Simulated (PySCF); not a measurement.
**Atomic calculation for Pb⁻**

Pb⁻, configuration 1s2 2s2 2p6 3s2 3p6 3d10 4s2 4p6 4d10 4f14 5s2 5p6 5d10 6s2 6p3, multiplicity 4. Computed at this level: unrestricted r2SCANh, aug-cc-pwCVTZ-DK3 plus 1 even-tempered diffuse shell per l, spin-free X2C-1e, Gaussian nucleus (PySCF).

**Input**
```python
from pyscf import gto, scf, dft, mp, cc
import basis_set_exchange as bse
mol = gto.M(atom="Pb 0 0 0", charge=-1, spin=3, symmetry="D2h",
            basis=gto.basis.parse(bse.get_basis("aug-cc-pwCVTZ-DK3", elements=["Pb"], fmt="nwchem", augment_diffuse=1)),
            nucmod="G")
mf = dft.UKS(mol, xc="HYB_MGGA_XC_R2SCANH").sfx2c1e()
mf.irrep_nelec = {'Ag': (12, 12), 'B1g': (3, 3), 'B2g': (3, 3), 'B3g': (3, 3), 'Au': (1, 1), 'B1u': (7, 6), 'B2u': (7, 6), 'B3u': (7, 6)}
mf.kernel()
```

The script is an equivalent of what the driver set up; the driver started from orbitals of its own, so the log can be shorter than this script's would be, and it computed the properties (radii, ⟨L²⟩, response) afterwards. It held the occupations shell by shell, which the script's counts by irreducible representation don't always enforce.

**The program's output (extracts)**
```
damping factor = 0
level_shift factor = 0
DIIS = <class 'pyscf.scf.diis.CDIIS'>
diis_start_cycle = 1
diis_space = 10
diis_damp = 0
SCF conv_tol = 1e-09
SCF conv_tol_grad = None
number electrons alpha = 43  beta = 40
XC functionals = HYB_MGGA_XC_R2SCANH
    M. Bursch, H. Neugebauer, S. Ehlert, and S. Grimme.,  J. Chem. Phys. 156, 134105 (2022)
cycle= 1 E= -20884.0188384529  delta_E= -0.017  |g|= 0.169  |ddm|= 0.736
cycle= 2 E= -20884.0193872867  delta_E= -0.000549  |g|= 0.126  |ddm|= 0.214
cycle= 3 E= -20884.0203076119  delta_E= -0.00092  |g|= 0.0171  |ddm|= 0.072
cycle= 4 E= -20884.0203670264  delta_E= -5.94e-05  |g|= 0.00128  |ddm|= 0.0168
cycle= 5 E= -20884.0203682027  delta_E= -1.18e-06  |g|= 0.00034  |ddm|= 0.00451
cycle= 6 E= -20884.0203682891  delta_E= -8.64e-08  |g|= 3.34e-05  |ddm|= 0.00113
cycle= 7 E= -20884.0203682905  delta_E= -1.41e-09  |g|= 2.98e-06  |ddm|= 0.000287
cycle= 8 E= -20884.0203682905  delta_E= -2.18e-11  |g|= 1.52e-07  |ddm|= 6.08e-05
converged SCF energy = -20884.0203682905  <S^2> = 3.7551016  2S+1 = 4.00255
```

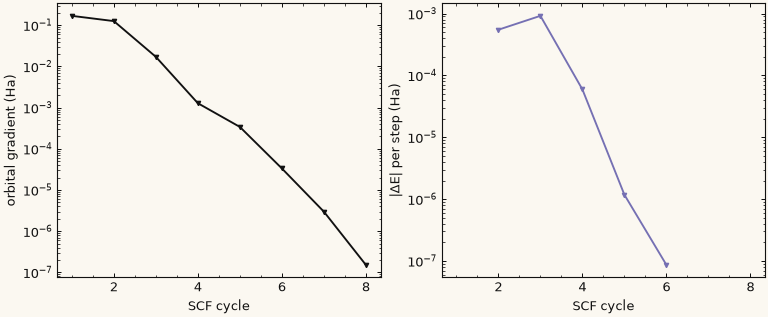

*Convergence: orbital gradient and change of the energy from step to step (the smallest changes aren't drawn) against the SCF cycle.*

The residual falls at every step. It goes from 0.17 to 1.5×10⁻⁷ in 8 steps.

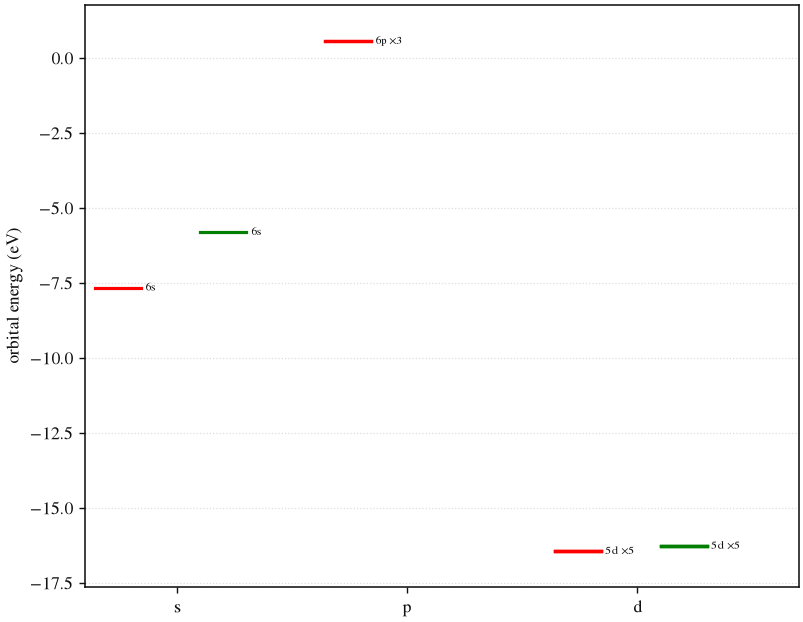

*Orbital energies of the mean field, from the top down to −16.4 eV, by angular momentum, α spin at the left of each column and β at the right; ×n counts the orbitals under one label.*

The highest filled orbital is 6p α at 0.556 eV, the lowest empty one s α at 2.37 eV. A filled level above zero isn't a property of the atom (see the remarks).

**Results in brief**

```
      quantity                                        value
       outcome  converged; a filled orbital lies above zero
  total energy                          −20884.0204 hartree
          ⟨S²⟩                                        3.755
SCF iterations                                            8
      hardware                    1 CPU thread, shared host
      CPU time                       20 s (integrals apart)
```

**Notes**

The highest filled orbital (6p, 0.556 eV) lies above zero. That is common for anions, where the functional's self-interaction leaves the outer electrons unbound; only the finite basis holds them, so such levels depend on it.
